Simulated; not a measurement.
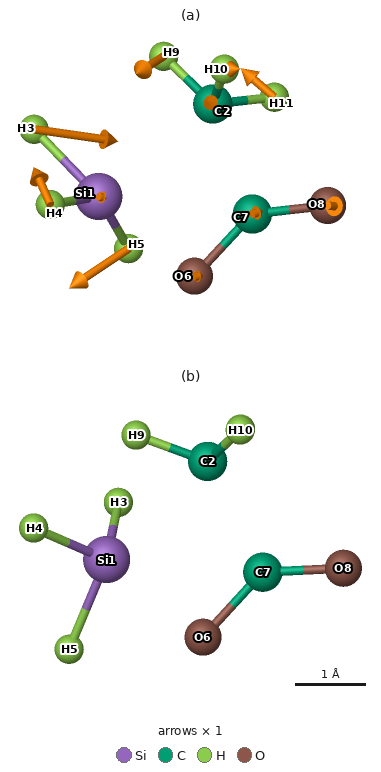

The structure of C$_{2}$H$_{6}$O$_{2}$Si before (top) and after (bottom) a constrained relaxation, at one scale. The orange arrows give the displacements, at their true length.

The picture is a ball-and-stick view, seen at a tilt.

The reaction that was planned forms Si1–O6, C2–C7 and breaks Si1–C2 (atoms numbered from 1 in input order).

The calculation used an electronic-structure code, RKS PBE0-D4/def2-SVP. Set-up: held fixed: the distance between atoms 1 (Si) and 6 (O), the distance between atoms 2 (C) and 7 (C), the distance between atoms 1 (Si) and 2 (C), counting from 1; force threshold 0.04 eV/Å; at most 150 steps.

Q: What changed between the two?

A: H3 moves most after the best rigid fit: 1.38 Å. Largest moves by element: H 1.38 Å, O 0.43 Å, C 0.24 Å, Si 0.15 Å. Some distances before and after: Si1–H9 2.215 → 2.020 Å, Si1–H5 1.457 → 1.502 Å, O6–C7 1.225 → 1.268 Å, Si1–H4 1.457 → 1.487 Å. Bond angles that change, for instance: H4–Si1–H5 143.6° → 104.3°, H3–Si1–H4 98.6° → 116.4°, H9–C2–H11 101.8° → 110.4°. Over 25 accepted moves (27 points after the start) the energy falls by 9.90 kcal/mol. The largest force component left free by the constraints goes from 0.69 to 0.021 eV/Å. The line search rejected the trial steps at points 14, 22 of the run, counted from 0. The run took 44 s on 4 threads of Arm Neoverse V1, on a shared host.
